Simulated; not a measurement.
# Hf5Br: one candidate of a structure search, part 2 of 3

The task: take a trial cell of Hf5Br to zero force and stress.

DFT PBE, scalar-relativistic, plane waves, PAW.

## Step 3: Coarse relaxation

input.yaml: that of step 2 with these lines changed.

```diff
@@ -25 +25,6 @@
   eigenvalues: true
+relax:
+  adjacent_minimum: "off"
+  f_tol: 0.04
+  max_steps: 70
+  cell: { stress_tol: 0.4 }
```

Run with:

```bash
$ dft run input.yaml --threads 1 --pin off --max-ram 2560MiB --backend cpu --events-out ev --progress --plain --runs-dir out
```

Output:

```text
Warning: RAYON_NUM_THREADS=1 ignored (pool sized by the plan → 1); use --threads N
Engine: dft, aarch64-unknown-linux-gnu
Pseudopotentials: kind: paw
Pseudopotential: Hf, paw, valence charge 26, recommended cutoff 420 eV (normal), Hf.paw
Pseudopotential: Br, paw, valence charge 7, recommended cutoff 420 eV (normal), Br.paw
Functional definition: PBE
  parameter kappa = 0.804
  parameter beta = 0.06672455060314922
  exchange = pbe_x(kappa = kappa, mu = beta*pi^2/3)
  correlation = pbe_c(beta = beta)
Crystal: 6 atoms, lattice volume = 156.104 Å³
Basis set: ecut = 420 eV, 3019 PW (Γ), exchange–correlation on 72×72×100 points (8 copies of the dense FFT grid, shifted against one another)
Bands: 83, of which v1, the nominal top of the filled ones, is band 69 counted from 1 (68 counted from 0)
Symmetry: 24 space group operations
Space group: P6/mmm (ITA 191), of the structure as read, at distance tolerance 5.4e-5 Å
k-points: 21 of 144
Non-local potential: Hf, projectors of the file, l = 0: 3, l = 1: 2, l = 2: 2, l = 3: 3
Non-local potential: Br, projectors of the file, l = 0: 2, l = 1: 2, l = 2: 2
PAW form: soft (Blöchl's): semilocal exchange-correlation on the pseudo side does not see the compensation charge
PAW one-centre angular grid: Hf, 590 points (default); XC on 64 Gauss nodes
PAW one-centre angular grid: Br, 110 points (default); XC on 64 Gauss nodes
Initial density: superposition of atomic densities (neutral atoms: chi_scale 0, normalization atom), corrected by the library's trained network
Initial wavefunctions: pseudopotential atomic-orbital guess
Functional: x = pbe(κ = 0.804, μ = 0.2195149727645171), c = pbe(β = 0.06672455060314922)
SCF iter   1: F=—  HF=-81376.926672 eV  |F-HF|=—  |Δ(HF+E_count)|=         —  Δρ=1.22e-2  dr2=3.60e-1  ethr=1.77e-3  ⟨swp⟩=6.0  Hψ=6818  notcnv=0  defer=17
preconditioner: auto → LDOS  [metal: Δε(μ)=0.021 eV  Ē_g=17.025 eV  σ=0.100 eV  W_gap=0.12  n_scr=42 (ndim 8)  ℏωp=33.5 eV  f_vac=0.229  D(μ)=5.85/eV (n_scr^D=42)  β→1.0]
SCF iter   2: F=—  HF=-81376.858387 eV  |F-HF|=—  |Δ(HF+E_count)|=   6.83e-2  Δρ=4.31e-3  dr2=3.32e-2  ethr=2.63e-4  ⟨swp⟩=2.2  Hψ=3509  notcnv=0  defer=135
SCF iter   3: F=—  HF=-81376.856019 eV  |F-HF|=—  |Δ(HF+E_count)|=   2.37e-3  Δρ=2.48e-3  dr2=8.90e-3  ethr=2.42e-5  ⟨swp⟩=2.5  Hψ=3225  notcnv=0  defer=135
SCF iter   4: F=—  HF=-81376.853302 eV  |F-HF|=—  |Δ(HF+E_count)|=   2.72e-3  Δρ=8.81e-4  dr2=1.57e-3  ethr=6.49e-6  ⟨swp⟩=2.0  Hψ=2947  notcnv=0  defer=135
SCF iter   5: F=—  HF=-81376.852898 eV  |F-HF|=—  |Δ(HF+E_count)|=   4.04e-4  Δρ=2.76e-4  dr2=9.09e-5  ethr=1.15e-6  ⟨swp⟩=3.0  Hψ=3238  notcnv=0  defer=135
SCF iter   6: F=—  HF=-81376.852844 eV  |F-HF|=—  |Δ(HF+E_count)|=   5.39e-5  Δρ=8.70e-5  dr2=9.20e-6  ethr=6.64e-8  ⟨swp⟩=2.9  Hψ=3330  notcnv=0  defer=135
SCF iter   7: F=—  HF=-81376.852899 eV  |F-HF|=—  |Δ(HF+E_count)|=   5.48e-5  Δρ=2.29e-5  dr2=4.25e-7  ethr=6.72e-9  ⟨swp⟩=2.2  Hψ=3025  notcnv=0  defer=135
SCF iter   8: F=—  HF=-81376.852899 eV  |F-HF|=—  |Δ(HF+E_count)|=   9.85e-8  Δρ=8.58e-6  dr2=1.38e-7  ethr=7.30e-11  ⟨swp⟩=13.7  Hψ=10787  notcnv=0
SCF iter   9: F=-81376.852899 eV  HF=-81376.852899 eV  |F-HF|=5.95e-9  |Δ(HF+E_count)|=   4.01e-8  Δρ=2.64e-6  dr2=1.32e-8  ethr=7.30e-11  ⟨swp⟩=6.2  Hψ=7389  notcnv=0
SCF 1 converged in 9 iterations: F = -81376.852899 eV  dr2 = 1.32e-8
relax step   1: F+E_penalty+E_count = -81376.85289910 eV  Δ(F+E_penalty+E_count) = +0.000e0 eV  max|allowed force component| = 1.165e1 eV/Å  Δτ_max = 0.0000 Å  P = +40.519 GPa  Ω = 156.104 Å³  (9 SCF iters, dr2 threshold 1.00e-7 eV, accepted)
Crystal: 6 atoms, lattice volume = 171.467 Å³
Basis set: ecut = 420 eV, 3369 PW (Γ), exchange–correlation on 72×72×100 points (8 copies of the dense FFT grid, shifted against one another)
Initial density: handed on by an earlier stage of this run
Initial wavefunctions: those handed on with the density
iter 1 solved again at ethr=1.08e-3 eV; its pass at ethr=3.10e-3 eV (dr2=1.49e0 eV) is discarded
SCF iter   1: F=—  HF=-81382.519940 eV  |F-HF|=—  |Δ(HF+E_count)|=         —  Δρ=1.98e-2  dr2=1.49e0  ethr=1.08e-3  ⟨swp⟩=1.6  Hψ=7962  notcnv=0
preconditioner: auto → LDOS  [metal: Δε(μ)=0.008 eV  Ē_g=16.806 eV  σ=0.100 eV  W_gap=0.05  n_scr=54 (ndim 8)  ℏωp=32.0 eV  f_vac=0.273  D(μ)=4.71/eV (n_scr^D=34)  β→1.0]
SCF iter   2: F=—  HF=-81382.298834 eV  |F-HF|=—  |Δ(HF+E_count)|=   2.21e-1  Δρ=1.54e-2  dr2=9.63e-1  ethr=1.08e-3  ⟨swp⟩=3.3  Hψ=4191  notcnv=0  defer=23
SCF iter   3: F=—  HF=-81382.157510 eV  |F-HF|=—  |Δ(HF+E_count)|=   1.41e-1  Δρ=1.98e-3  dr2=8.28e-3  ethr=7.03e-4  ⟨swp⟩=2.2  Hψ=2173  notcnv=0  defer=145
SCF iter   4: F=—  HF=-81382.159565 eV  |F-HF|=—  |Δ(HF+E_count)|=   2.05e-3  Δρ=9.52e-4  dr2=1.54e-3  ethr=6.05e-6  ⟨swp⟩=2.5  Hψ=3065  notcnv=0  defer=145
SCF iter   5: F=—  HF=-81382.158108 eV  |F-HF|=—  |Δ(HF+E_count)|=   1.46e-3  Δρ=5.48e-4  dr2=7.26e-4  ethr=1.13e-6  ⟨swp⟩=3.0  Hψ=3343  notcnv=0  defer=145
SCF iter   6: F=—  HF=-81382.158031 eV  |F-HF|=—  |Δ(HF+E_count)|=   7.65e-5  Δρ=1.55e-4  dr2=4.59e-5  ethr=5.30e-7  ⟨swp⟩=2.0  Hψ=2947  notcnv=0  defer=145
SCF iter   7: F=—  HF=-81382.157993 eV  |F-HF|=—  |Δ(HF+E_count)|=   3.83e-5  Δρ=4.10e-5  dr2=2.90e-6  ethr=3.35e-8  ⟨swp⟩=2.3  Hψ=3018  notcnv=0  defer=145
SCF iter   8: F=-81382.157993 eV  HF=-81382.157994 eV  |F-HF|=2.60e-7  |Δ(HF+E_count)|=   8.45e-7  Δρ=1.39e-5  dr2=2.33e-7  ethr=4.38e-10  ⟨swp⟩=12.6  Hψ=10164  notcnv=0
SCF 2 converged in 8 iterations: F = -81382.157993 eV  dr2 = 2.33e-7
relax step   2: F+E_penalty+E_count = -81382.15799349 eV  Δ(F+E_penalty+E_count) = -5.305e0 eV  max|allowed force component| = 1.276e0 eV/Å  Δτ_max = 0.1952 Å  P = +22.342 GPa  Ω = 171.467 Å³  energy of the carried Pulay correction = -7.243e-3 eV  (8 SCF iters, dr2 threshold 6.00e-7 eV, accepted)
Crystal: 6 atoms, lattice volume = 196.550 Å³
Basis set: ecut = 420 eV, 3849 PW (Γ), exchange–correlation on 72×72×100 points (8 copies of the dense FFT grid, shifted against one another)
SCF iter   1: F=—  HF=-81385.322750 eV  |F-HF|=—  |Δ(HF+E_count)|=         —  Δρ=1.97e-2  dr2=6.01e0  ethr=3.10e-3  ⟨swp⟩=8.0  Hψ=7276  notcnv=0  defer=4
preconditioner: auto → LDOS  [metal: Δε(μ)=0.025 eV  Ē_g=16.578 eV  σ=0.100 eV  W_gap=0.14  n_scr=54 (ndim 8)  ℏωp=29.8 eV  f_vac=0.289  D(μ)=5.88/eV (n_scr^D=36)  β→1.0]
SCF iter   2: F=—  HF=-81384.604864 eV  |F-HF|=—  |Δ(HF+E_count)|=   7.18e-1  Δρ=1.97e-2  dr2=2.08e0  ethr=3.10e-3  ⟨swp⟩=3.0  Hψ=2498  notcnv=0  defer=137
SCF iter   3: F=—  HF=-81384.357349 eV  |F-HF|=—  |Δ(HF+E_count)|=   2.48e-1  Δρ=3.74e-3  dr2=4.00e-2  ethr=1.52e-3  ⟨swp⟩=2.5  Hψ=2236  notcnv=0  defer=143
SCF iter   4: F=—  HF=-81384.364352 eV  |F-HF|=—  |Δ(HF+E_count)|=   7.00e-3  Δρ=1.18e-3  dr2=3.40e-3  ethr=2.92e-5  ⟨swp⟩=2.0  Hψ=2932  notcnv=0  defer=143
SCF iter   5: F=—  HF=-81384.364643 eV  |F-HF|=—  |Δ(HF+E_count)|=   2.92e-4  Δρ=5.88e-4  dr2=9.45e-4  ethr=2.49e-6  ⟨swp⟩=2.0  Hψ=2962  notcnv=0  defer=143
SCF iter   6: F=—  HF=-81384.364583 eV  |F-HF|=—  |Δ(HF+E_count)|=   6.05e-5  Δρ=1.92e-4  dr2=5.96e-5  ethr=6.90e-7  ⟨swp⟩=2.0  Hψ=2948  notcnv=0  defer=143
SCF iter   7: F=—  HF=-81384.364824 eV  |F-HF|=—  |Δ(HF+E_count)|=   2.41e-4  Δρ=7.59e-5  dr2=1.57e-5  ethr=4.35e-8  ⟨swp⟩=2.0  Hψ=3128  notcnv=0  defer=143
SCF iter   8: F=-81384.364829 eV  HF=-81384.364829 eV  |F-HF|=4.36e-7  |Δ(HF+E_count)|=   4.58e-6  Δρ=1.79e-5  dr2=3.13e-7  ethr=4.38e-10  ⟨swp⟩=11.5  Hψ=10272  notcnv=0
SCF 3 converged in 8 iterations: F = -81384.364829 eV  dr2 = 3.13e-7
relax step   3: F+E_penalty+E_count = -81384.36482927 eV  Δ(F+E_penalty+E_count) = -2.207e0 eV  max|allowed force component| = 2.129e0 eV/Å  Δτ_max = 0.0339 Å  P = +8.869 GPa  Ω = 196.550 Å³  energy of the carried Pulay correction = -1.772e-2 eV  (8 SCF iters, dr2 threshold 6.00e-7 eV, accepted)
[... from here on, the SCF cycles and remarks between the steps are left out ...]
relax step   4: F+E_penalty+E_count = -81385.33470788 eV  Δ(F+E_penalty+E_count) = -9.699e-1 eV  max|allowed force component| = 7.786e-1 eV/Å  Δτ_max = 0.1115 Å  P = +3.343 GPa  Ω = 214.857 Å³  energy of the carried Pulay correction = -2.449e-2 eV  (10 SCF iters, dr2 threshold 6.00e-7 eV, accepted)
relax step   5: F+E_penalty+E_count = -81385.52971176 eV  Δ(F+E_penalty+E_count) = -1.950e-1 eV  max|allowed force component| = 8.795e-2 eV/Å  Δτ_max = 0.0737 Å  P = -0.915 GPa  Ω = 233.502 Å³  energy of the carried Pulay correction = -3.074e-2 eV  (9 SCF iters, dr2 threshold 6.00e-7 eV, accepted)
relax step   6: F+E_penalty+E_count = -81385.54355257 eV  Δ(F+E_penalty+E_count) = -1.384e-2 eV  max|allowed force component| = 2.443e-1 eV/Å  Δτ_max = 0.0160 Å  P = +0.072 GPa  Ω = 230.267 Å³  energy of the carried Pulay correction = -2.970e-2 eV  (7 SCF iters, dr2 threshold 6.00e-7 eV, accepted)
relax step   7: F+E_penalty+E_count = -81385.54737712 eV  Δ(F+E_penalty+E_count) = -3.825e-3 eV  max|allowed force component| = 1.873e-2 eV/Å  Δτ_max = 0.0141 Å  P = +0.068 GPa  Ω = 229.671 Å³  energy of the carried Pulay correction = -2.951e-2 eV  (6 SCF iters, dr2 threshold 6.00e-7 eV, accepted)
relax step   8: F+E_penalty+E_count = -81385.65673883 eV  Δ(F+E_penalty+E_count) = -1.094e-1 eV  max|allowed force component| = 1.595e-2 eV/Å  Δτ_max = 0.0000 Å  P = +1.005 GPa  Ω = 229.671 Å³  stress off target by 1.19e0 GPa  SCF on the basis re-selected at this cell (its energy is not comparable with the rows above)  (8 SCF iters)
relax step   9: F+E_penalty+E_count = -81385.67376034 eV  Δ(F+E_penalty+E_count) = -1.702e-2 eV  max|allowed force component| = 9.198e-2 eV/Å  Δτ_max = 0.0096 Å  P = -0.309 GPa  Ω = 236.796 Å³  energy of the carried Pulay correction = -1.079e-3 eV  (7 SCF iters, dr2 threshold 6.00e-7 eV, accepted)
relax step  10: F+E_penalty+E_count = -81385.67573796 eV  Δ(F+E_penalty+E_count) = -1.978e-3 eV  max|allowed force component| = 1.409e-3 eV/Å  Δτ_max = 0.0020 Å  P = -0.002 GPa  Ω = 235.316 Å³  energy of the carried Pulay correction = -8.516e-4 eV  (7 SCF iters, dr2 threshold 5.29e-7 eV, accepted)
iter 1 solved again at ethr=3.94e-8 eV; its pass at ethr=3.10e-3 eV (dr2=5.40e-5 eV) is discarded
SCF iter   1: F=—  HF=-81385.676558 eV  |F-HF|=—  |Δ(HF+E_count)|=         —  Δρ=2.79e-5  dr2=2.80e-7  ethr=3.94e-8  ⟨swp⟩=4.7  Hψ=11784  notcnv=0
preconditioner: auto → LDOS  [metal: Δε(μ)=0.031 eV  Ē_g=16.559 eV  σ=0.100 eV  W_gap=0.17  n_scr=54 (ndim 8)  ℏωp=27.3 eV  f_vac=0.321  D(μ)=11.86/eV (n_scr^D=108)  β→1.0]
SCF iter   2: F=—  HF=-81385.676575 eV  |F-HF|=—  |Δ(HF+E_count)|=   1.75e-5  Δρ=2.43e-5  dr2=9.98e-7  ethr=2.04e-10  ⟨swp⟩=3.5  Hψ=4543  notcnv=0
SCF iter   3: F=—  HF=-81385.676573 eV  |F-HF|=—  |Δ(HF+E_count)|=   2.15e-6  Δρ=4.48e-6  dr2=5.38e-8  ethr=2.04e-10  ⟨swp⟩=3.0  Hψ=3942  notcnv=0
SCF iter   4: F=-81385.676573 eV  HF=-81385.676573 eV  |F-HF|=1.08e-9  |Δ(HF+E_count)|=   2.48e-8  Δρ=7.46e-7  dr2=2.84e-9  ethr=2.80e-12  ⟨swp⟩=6.4  Hψ=9590  notcnv=0
SCF 11 converged in 4 iterations: F = -81385.676573 eV  dr2 = 2.84e-9
relax step  11: F+E_penalty+E_count = -81385.67657306 eV  Δ(F+E_penalty+E_count) = -8.351e-4 eV  max|allowed force component| = 1.135e-3 eV/Å  Δτ_max = 0.0000 Å  P = -0.005 GPa  Ω = 235.316 Å³  stress off target by 2.80e-2 GPa  SCF on the basis re-selected at this cell (its energy is not comparable with the rows above)  (4 SCF iters)
basis re-selected at this cell: Δ(F+E_penalty+E_count) = -8.351e-4 eV, ΔP = -0.002 GPa vs the last step (what re-selecting the basis moved, of the pressure what is left beyond the Pulay correction that the steps carried, after the strain that the cell walked since its last selection, with what the two solves' SCF thresholds leave and, on support functions, any second-order correction that the steps lacked; it is no measure of the basis error at this ecutwfc). This SCF's stress stands 2.80e-2 GPa from its target on what of the cell is left free (relax.cell.stress_tol is 4.00e-1 GPa) and its largest allowed force component is 1.13e-3 eV/Å (relax.f_tol is 4.00e-2 eV/Å): within both
SCF converged after 4 iterations
Free energy (F): -81385.676573 eV
Harris-Foulkes:  -81385.676573 eV  (|F-HF|=1.08e-9)
Internal energy: -81385.617263 eV  (E = F + TS)
E sigma→0 (E₀):  -81385.646918 eV
Entropy (-TS):   -0.059310 eV (-9.885 meV/atom)
Fermi energy:    8.348398 eV
--- Per-component energies (eV) ---
  E_band       = -1312.853433
  E_kinetic    = 2253.115598
  E_local      = -50662.799426  (includes V_loc(G=0)·N_el)
  E_nonlocal   = -6151.295033
  E_hartree    = 23789.772140
  E_xc         = -1760.612604
  E_vxc        = -1428.262333  (∫ρ·V_xc dr)
  E_paw        = -36885.845034  (= ΣΔE_a)
  E_vpaw       = 7096.852020  (= ΣTr[D̂ρ^β])
  E_aug_tail   = -0.000007  (compensation charges beyond the density's cutoff)
  E_ewald      = -11967.952898
  E_smearing   = -0.059310  (= −TS)
  E_closure    = -0.000000  (closes the sum)
  Σ components = -81385.676573   (vs F -81385.676573, Δ=0.00e0)
--- Forces (eV/Å), atoms counted from 1 ---
  atom   1  Hf     0.00000000    -0.00000000     0.00000000
  atom   2  Hf    -0.00000000     0.00000000     0.00000000
  atom   3  Hf     0.00000000    -0.00000000     0.00000000
  atom   4  Hf    -0.00000000    -0.00000000    -0.00113492
  atom   5  Hf     0.00000000     0.00000000     0.00113492
  atom   6  Br    -0.00000000     0.00000000     0.00000000
  max |Σ_I F_I| component: 1.16e-18 eV/Å
--- Stress (GPa, compression-positive) ---
        0.007053       0.000000      -0.000000
        0.000000       0.007053      -0.000000
       -0.000000      -0.000000      -0.028031
  P = ⅓ Tr σ = -0.0046 GPa (-0.046 kbar)
--- Band table (eV; the first three rows and the last of 21) ---
  k-point 0: bands = ["-53.8923", "-53.8603", "-53.4418", "-53.3366", "-53.3366", "-22.8740", "-22.7524", "-22.7030", "-22.7030", "-22.4996", "-22.4996", "-22.3210", "-22.2006", "-22.1993", "-22.1993", "-22.0564", "-22.0564", "-21.6538", "-21.5022", "-21.5022", "-7.4675", "-3.8869", "-3.8865", "-3.8865", "-3.8849", "-3.8517", "-3.8517", "-3.8497", "-3.8497", "-3.8493", "-3.8410", "-3.8410", "-3.8213", "-3.8188", "-3.8188", "-3.4160", "-3.4134", "-3.4058", "-3.4058", "-3.3859", "-3.3859", "-3.3837", "-3.3493", "-3.3470", "-3.3470", "-3.3394", "-3.3383", "-3.3383", "-3.3261", "-3.3261", "-3.3194", "-3.3194", "-3.3079", "-3.2941", "-3.2941", "-3.2636", "2.7120", "3.0994", "4.7536", "4.7536", "5.3872", "6.0974", "6.0974", "7.0985", "7.1629", "7.3756", "8.2178", "8.2178", "8.4179", "8.4179", "9.5427", "9.5427", "9.6542", "9.6542", "9.9687", "10.6575", "10.6575", "11.3026", "11.6500", "11.6500", "12.1919", "12.1919", "12.2354"]
  k-point 1: bands = ["-53.8923", "-53.8603", "-53.4418", "-53.3366", "-53.3366", "-22.8740", "-22.7508", "-22.7030", "-22.7030", "-22.4996", "-22.4996", "-22.3223", "-22.2011", "-22.1992", "-22.1992", "-22.0564", "-22.0564", "-21.6538", "-21.5022", "-21.5022", "-7.4609", "-3.8869", "-3.8865", "-3.8865", "-3.8849", "-3.8564", "-3.8517", "-3.8517", "-3.8494", "-3.8494", "-3.8410", "-3.8410", "-3.8191", "-3.8191", "-3.8121", "-3.4160", "-3.4134", "-3.4058", "-3.4058", "-3.3859", "-3.3859", "-3.3837", "-3.3493", "-3.3470", "-3.3470", "-3.3394", "-3.3383", "-3.3383", "-3.3261", "-3.3261", "-3.3194", "-3.3194", "-3.3079", "-3.2941", "-3.2941", "-3.2636", "2.3783", "3.3619", "4.7672", "4.7672", "5.5074", "6.0991", "6.0991", "6.9581", "7.1616", "7.4408", "8.2160", "8.2160", "8.3006", "8.3006", "9.5523", "9.5523", "9.6352", "9.6352", "10.4286", "10.9266", "10.9266", "11.3155", "11.6537", "11.6537", "12.0434", "12.0434", "12.2215"]
  k-point 2: bands = ["-53.8923", "-53.8603", "-53.4418", "-53.3366", "-53.3366", "-22.8740", "-22.7492", "-22.7029", "-22.7029", "-22.4996", "-22.4996", "-22.3236", "-22.2016", "-22.1992", "-22.1992", "-22.0564", "-22.0564", "-21.6538", "-21.5022", "-21.5022", "-7.4543", "-3.8869", "-3.8865", "-3.8865", "-3.8849", "-3.8613", "-3.8517", "-3.8517", "-3.8491", "-3.8491", "-3.8410", "-3.8410", "-3.8195", "-3.8195", "-3.8050", "-3.4160", "-3.4134", "-3.4058", "-3.4058", "-3.3859", "-3.3859", "-3.3837", "-3.3493", "-3.3470", "-3.3470", "-3.3394", "-3.3383", "-3.3383", "-3.3261", "-3.3261", "-3.3194", "-3.3194", "-3.3079", "-3.2941", "-3.2941", "-3.2636", "2.1753", "3.4939", "4.7811", "4.7811", "5.6347", "6.1007", "6.1007", "6.8178", "7.1603", "7.5085", "8.1874", "8.1874", "8.2229", "8.2229", "9.5697", "9.5697", "9.6085", "9.6085", "11.2232", "11.2957", "11.2957", "11.3284", "11.6573", "11.6573", "11.7817", "11.7817", "12.0224"]
  k-point 20: bands = ["-53.8916", "-53.8603", "-53.3900", "-53.3900", "-53.3365", "-22.7950", "-22.5782", "-22.5782", "-22.5343", "-22.5343", "-22.3641", "-22.3641", "-22.2954", "-22.1314", "-22.1086", "-22.1086", "-22.0534", "-21.8362", "-21.8362", "-21.6948", "-7.4504", "-3.8877", "-3.8865", "-3.8864", "-3.8851", "-3.8605", "-3.8509", "-3.8509", "-3.8488", "-3.8488", "-3.8407", "-3.8407", "-3.8194", "-3.8194", "-3.8046", "-3.3938", "-3.3887", "-3.3887", "-3.3877", "-3.3877", "-3.3640", "-3.3599", "-3.3599", "-3.3598", "-3.3496", "-3.3426", "-3.3409", "-3.3409", "-3.3366", "-3.3366", "-3.3339", "-3.3339", "-3.3201", "-3.3125", "-3.3125", "-3.2970", "2.7053", "4.6695", "4.6695", "5.2915", "5.2915", "5.9025", "6.4871", "7.3884", "7.3884", "7.6624", "7.6624", "8.3875", "8.4710", "8.4710", "9.0230", "9.0910", "9.0910", "9.2837", "9.2837", "11.3264", "11.3264", "11.4769", "11.5771", "11.5771", "11.7333", "11.7333", "12.2549"]
--- Relaxed structure (9 steps of the walk, 9 accepted, 2 SCFs on fresh bases) ---
  F+E_penalty+E_count = -81385.67657306 eV   max|allowed force component| = 1.135e-3 eV/Å   (the final SCF, on the basis selected at the relaxed cell)
  cell:  # Å, volume = 235.3157 Å³
    - [5.736270764267229, 3.3687577498611664e-9, -4.688565616314609e-34]
    - [-2.868135385051045, 4.96775620315702, -1.438566554781892e-34]
    - [-1.9568147787053014e-33, -7.518727239201477e-34, 8.2577365337996]
  atoms:
    - { symbol: Hf, position: [0.49999999999999994, 5.169878836023951e-26, 0.5] }
    - { symbol: Hf, position: [2.084027058946224e-34, 0.5, 0.5] }
    - { symbol: Hf, position: [0.5, 0.5, 0.5] }
    - { symbol: Hf, position: [-2.239361766871823e-33, 2.2149670866902376e-35, 0.3253538629503093] }
    - { symbol: Hf, position: [-2.132318334620362e-33, 1.578753042479473e-34, 0.6746461370496907] }
    - { symbol: Br, position: [6.998189725022514e-33, -6.456393454824125e-35, 4.650653594785285e-19] }
```

It took 4.6 min on 1 thread of Arm Neoverse V1, shared host; peak memory 0.64 GiB.

The steps of the relaxation:

```csv
step,energy from step 1 (eV/cell),largest force component (eV/Å),pressure (GPa),volume (Å³)
1,0.0000,11.6519,40.52,156.10
2,-5.3051,1.2756,22.34,171.47
3,-7.5119,2.1288,8.87,196.55
4,-8.4818,0.7786,3.34,214.86
5,-8.6768,0.0879,-0.92,233.50
6,-8.6907,0.2443,0.07,230.27
7,-8.6945,0.0187,0.07,229.67
8,-8.8038,0.0159,1.01,229.67
9,-8.8209,0.0920,-0.31,236.80
10,-8.8228,0.0014,0.00,235.32
11,-8.8237,0.0011,0.00,235.32
```

Step 1 is the start. Steps 8, 11 each repeat the geometry before them on a plane-wave basis chosen anew, so the energy can jump there without any move.

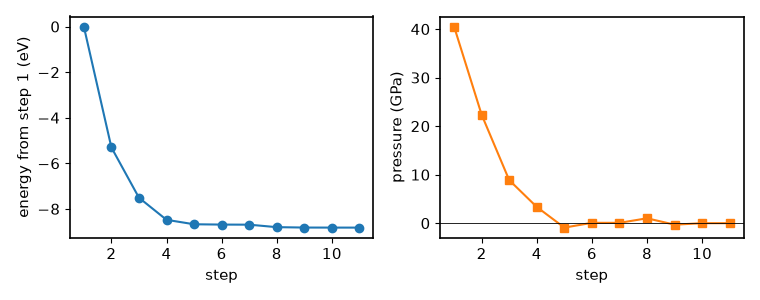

Energy and pressure along the relaxation.

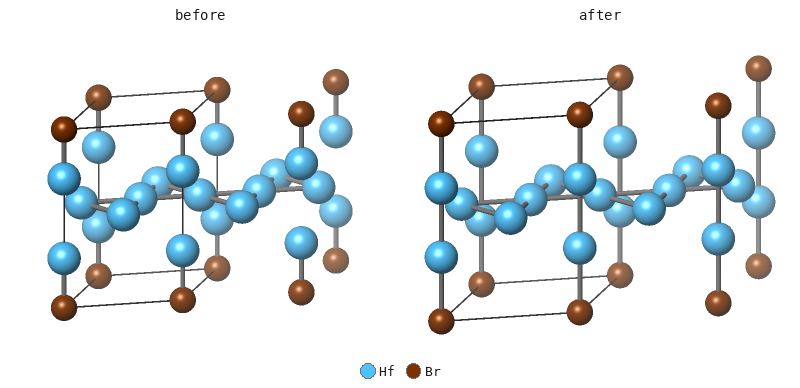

Before and after, at one scale.

|  | before | after | change |
| --- | --- | --- | --- |
| a (Å) | 4.916 | 5.736 | +16.7 % |
| b (Å) | 4.916 | 5.736 | +16.7 % |
| c (Å) | 7.460 | 8.258 | +10.7 % |
| volume (Å³/atom) | 26.02 | 39.22 | +50.7 % |
| shortest distance (Å) | 2.067 | 2.687 | +30.0 % |
| space group (0.01 Å) | P6/mmm | P6/mmm | same |

Forces and stress were held to the start's 24 operations: a distortion of lower symmetry was not tested.

(Part 2 of 3 ends here.)
